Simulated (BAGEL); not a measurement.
# BH2SF (SMILES FBS): FCI/STO-3G (density fitting with cc-pvqz-jkfit)

What is the vertical singlet–triplet gap of BH2SF at FCI/STO-3G (density fitting with cc-pvqz-jkfit)? 

Program for the calculation: BAGEL 1.2.2.

## (1) Starting point

BH2SF has 5 atoms, charge 0, and is taken as a singlet. As SMILES, `FBS`. Geometry: relaxed at PBE0-D4/def2-TZVP. This is one conformer, not always the lowest.

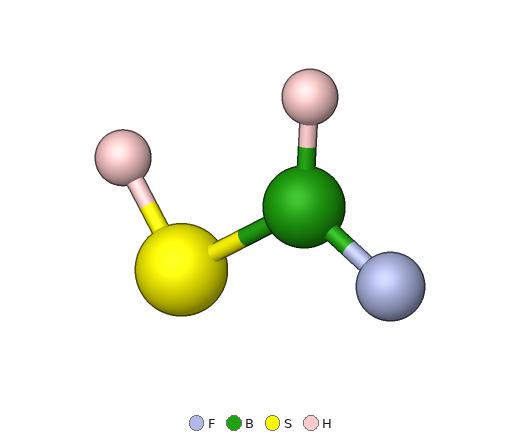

The structure, seen from a chosen angle (fluorine light blue, boron green, sulfur yellow, hydrogen pink).

## (2) A single-point energy at FCI/STO-3G (density fitting with cc-pvqz-jkfit)

The input, job.json:

```json
{ "bagel" : [

{
  "title" : "molecule",
  "basis" : "sto-3g",
  "df_basis" : "cc-pvqz-jkfit",
  "angstrom" : true,
  "geometry" : [
    { "atom" : "F", "xyz" : [      -1.119100,      -0.905900,      -1.069200 ] },
    { "atom" : "B", "xyz" : [      -0.412800,      -0.339100,      -0.106100 ] },
    { "atom" : "S", "xyz" : [       0.972400,       0.698600,      -0.579400 ] },
    { "atom" : "H", "xyz" : [      -0.712000,      -0.530900,       1.033700 ] },
    { "atom" : "H", "xyz" : [       1.321400,       1.003700,       0.679600 ] }
  ]
},

{
  "title" : "hf"
},

{
  "title" : "fci",
  "nstate" : 1,
  "ncore" : 7
}

]}
```

On the command line:

```console
BAGEL_NUM_THREADS=1 BAGEL job.json > job.out
```

Output:

```text
* using 1 threads per process

  ===============================================================
  ===============================================================

  *** Geometry ***

  { "atom" : "F", "xyz" : [     -2.114793,     -1.711903,     -2.020495 ] },
  { "atom" : "B", "xyz" : [     -0.780079,     -0.640806,     -0.200500 ] },
  { "atom" : "S", "xyz" : [      1.837570,      1.320163,     -1.094907 ] },
  { "atom" : "H", "xyz" : [     -1.345485,     -1.003256,      1.953410 ] },
  { "atom" : "H", "xyz" : [      2.497084,      1.896718,      1.284258 ] },

  Number of auxiliary basis functions:      462

  Since a DF basis is specified, we compute 2- and 3-index integrals:
    o Being stored without compression. Storage requirement is 0.002 GB

  Number of basis functions:       21
  Number of electrons      :       32

    * METHOD: MOLECULE                             0.12

  *** RHF ***

  === Nuclear Repulsion ===
    86.6356269125

      * DIIS with orbital gradients will be used.

  === RHF iteration (sto-3g) ===
      0       -516.75028827          0.02203265           0.01
      1       -516.81818067          0.00630881           0.01
      2       -516.82355428          0.00110854           0.01
      3       -516.82383914          0.00013564           0.01
      4       -516.82384529          0.00004717           0.01
      5       -516.82384610          0.00001024           0.01
      6       -516.82384613          0.00000248           0.01
      7       -516.82384614          0.00000043           0.01
      8       -516.82384614          0.00000013           0.01
      9       -516.82384614          0.00000004           0.01
     10       -516.82384614          0.00000001           0.01
     11       -516.82384614          0.00000000           0.01
    * SCF iteration converged.

    * Permanent dipole moment:
           (   -0.088649,    -0.079733,    -0.391199) a.u.

    * METHOD: HF                                   0.16

  ---------------------------
        FCI calculation
  ---------------------------

  Performs exactly the same way as Knowles & Handy 1984 CPL

  o alpha-beta strings
      length:          4004
  o size of the space
      determinant space:  4008004
      spin-adapted space: 1002001

  o single displacement lists (alpha)
      length:        108108
  o single displacement lists (beta)
      length:        108108

     guess   0:   closed 111111111.....       open ..............

  === FCI iteration ===

      0  0      -516.82384614     2.20e-04     10.25
      1  0      -516.92048629     1.06e-04      9.90
      2  0      -516.93566816     4.89e-05     10.00
      3  0      -516.93860996     2.50e-05      9.96
      4  0      -516.93917309     1.07e-05     10.00
      5  0      -516.93931169     4.99e-06     10.11
      6  0      -516.93933477     2.23e-06      9.78
      7  0      -516.93933928     1.04e-06     10.39
      8  0      -516.93934014     3.95e-07     10.54
      9  0      -516.93934029     1.77e-07     10.41
     10  0      -516.93934032     9.10e-08     10.41
     11  0      -516.93934033     4.74e-08     11.33
     12  0      -516.93934033     2.33e-08     10.29
     13  0      -516.93934033     1.06e-08     10.24
     14  0      -516.93934033     4.89e-09     10.50
     15  0      -516.93934033     2.10e-09     10.54
     16  0      -516.93934033     8.60e-10     10.40
     17  0      -516.93934033     3.68e-10     10.29
     18  0      -516.93934033     1.57e-10     10.35
     19  0 *    -516.93934033     6.50e-11      9.19

     * ci vector, state   0, <S^2> = -0.0000
       222222222.....     0.9580650342
       222222.22.2...    -0.0729097888
       2222.22222....    -0.0633181565
       2222b2222a....    -0.0548864132
       2222a2222b....    -0.0548864132

    * METHOD: FCI                                208.15

  ===============================================================
```

Run time: 3.5 min. Hardware: 1 thread of AMD EPYC 7R43 (Zen 3), shared host; peak memory 7.6 GiB.

## (3) The triplet at the same level

The input, input.json:

```json
{ "bagel" : [

{
  "title" : "molecule",
  "basis" : "sto-3g",
  "df_basis" : "cc-pvqz-jkfit",
  "angstrom" : "true",
  "geometry" : [
    { "atom" : "F", "xyz" : [   -1.119100,   -0.905900,   -1.069200 ] },
    { "atom" : "B", "xyz" : [   -0.412800,   -0.339100,   -0.106100 ] },
    { "atom" : "S", "xyz" : [    0.972400,    0.698600,   -0.579400 ] },
    { "atom" : "H", "xyz" : [   -0.712000,   -0.530900,    1.033700 ] },
    { "atom" : "H", "xyz" : [    1.321400,    1.003700,    0.679600 ] }
  ]
},
{
  "title" : "hf"
},
{
  "title" : "fci",
  "nstate" : 1,
  "ncore" : 7,
  "nspin" : 2
}

]}
```

On the command line:

```console
BAGEL_NUM_THREADS=1 BAGEL input.json > input.out
```

Output:

```text
* using 1 threads per process

  ===============================================================
  ===============================================================

  *** Geometry ***

  { "atom" : "F", "xyz" : [     -2.114793,     -1.711903,     -2.020495 ] },
  { "atom" : "B", "xyz" : [     -0.780079,     -0.640806,     -0.200500 ] },
  { "atom" : "S", "xyz" : [      1.837570,      1.320163,     -1.094907 ] },
  { "atom" : "H", "xyz" : [     -1.345485,     -1.003256,      1.953410 ] },
  { "atom" : "H", "xyz" : [      2.497084,      1.896718,      1.284258 ] },

  Number of auxiliary basis functions:      462

  Since a DF basis is specified, we compute 2- and 3-index integrals:
    o Being stored without compression. Storage requirement is 0.002 GB

  Number of basis functions:       21
  Number of electrons      :       32

    * METHOD: MOLECULE                             0.12

  *** RHF ***

  === Nuclear Repulsion ===
    86.6356269125

      * DIIS with orbital gradients will be used.

  === RHF iteration (sto-3g) ===
      0       -516.75028827          0.02203265           0.01
      1       -516.81818067          0.00630881           0.01
      2       -516.82355428          0.00110854           0.01
      3       -516.82383914          0.00013564           0.01
      4       -516.82384529          0.00004717           0.01
      5       -516.82384610          0.00001024           0.01
      6       -516.82384613          0.00000248           0.01
      7       -516.82384614          0.00000043           0.01
      8       -516.82384614          0.00000013           0.01
      9       -516.82384614          0.00000004           0.01
     10       -516.82384614          0.00000001           0.01
     11       -516.82384614          0.00000000           0.01
    * SCF iteration converged.

    * Permanent dipole moment:
           (   -0.088649,    -0.079733,    -0.391199) a.u.

    * METHOD: HF                                   0.15

  ---------------------------
        FCI calculation
  ---------------------------

  Performs exactly the same way as Knowles & Handy 1984 CPL

  o alpha-beta strings
      length:          4004
  o size of the space
      determinant space:  3006003
      spin-adapted space: 1756755

  o single displacement lists (alpha)
      length:         50050
  o single displacement lists (beta)
      length:        168168

     guess   0:   closed 11111111......       open ........11....

  === FCI iteration ===

      0  0      -516.54373280     2.71e-04      7.68
      1  0      -516.66962945     1.28e-04      7.40
      2  0      -516.69154044     5.62e-05      7.47
      3  0      -516.69464859     2.45e-05      7.39
      4  0      -516.69522040     1.15e-05      7.37
      5  0      -516.69534282     5.94e-06      7.41
      6  0      -516.69537533     3.68e-06      7.49
      7  0      -516.69538918     2.44e-06      7.33
      8  0      -516.69539556     1.56e-06      7.42
      9  0      -516.69539790     9.39e-07      7.44
     10  0      -516.69539861     5.22e-07      8.27
     11  0      -516.69539881     2.66e-07      7.79
     12  0      -516.69539886     1.31e-07      8.15
     13  0      -516.69539887     6.40e-08      7.38
     14  0      -516.69539888     3.30e-08      7.49
     15  0      -516.69539888     1.92e-08      7.62
     16  0      -516.69539888     1.07e-08      8.78
     17  0      -516.69539888     5.77e-09      7.83
     18  0      -516.69539888     2.93e-09      7.70
     19  0      -516.69539888     1.39e-09      7.61
    ** throwing out 1 trial vectors **
     20  0      -516.69539888     7.31e-10      7.64
    ** throwing out 1 trial vectors **
     21  0      -516.69539888     4.02e-10      7.72
    ** throwing out 1 trial vectors **
     22  0      -516.69539888     2.41e-10      7.49
    ** throwing out 1 trial vectors **
     23  0      -516.69539888     1.88e-10      7.69
    ** throwing out 1 trial vectors **
     24  0      -516.69539888     1.98e-10      7.68
    ** throwing out 1 trial vectors **
     25  0      -516.69539888     2.20e-10      7.77
    ** throwing out 1 trial vectors **
     26  0      -516.69539888     1.99e-10      7.52
    ** throwing out 1 trial vectors **
     27  0      -516.69539888     1.33e-10      7.90
    ** throwing out 1 trial vectors **
     28  0 *    -516.69539888     7.38e-11      7.42

     * ci vector, state   0, <S^2> = 2.0000
       22222222aa....    -0.9328645019
       2222222baa.a..     0.1208416941
       2222222aaa.b..     0.1121042264
       2222a2222a....     0.0959161839
       222222.2aa2...     0.0722106295
       22222a22aa.b..     0.0579586466
       222222b2aa.a..     0.0518078196
       2222222baaa...     0.0505725136

    * METHOD: FCI                                224.34

  ===============================================================
```

Wall time 3.8 min (1 thread of AMD EPYC 7R43 (Zen 3), shared host); peak memory 5.8 GiB.

## (4) Outcome

At FCI/STO-3G (density fitting with cc-pvqz-jkfit), 7 core orbitals frozen:

| quantity | value |
| --- | --- |
| singlet: total energy | -516.93934 Eh |
| triplet: total energy | -516.69540 Eh |
| vertical energy of the triplet above the singlet | 6.638 eV |

**Reading.** At this shape the triplet lies 6.64 eV (640 kJ/mol) above the singlet. In a minimal basis such a difference can be off by several eV, whatever the method.
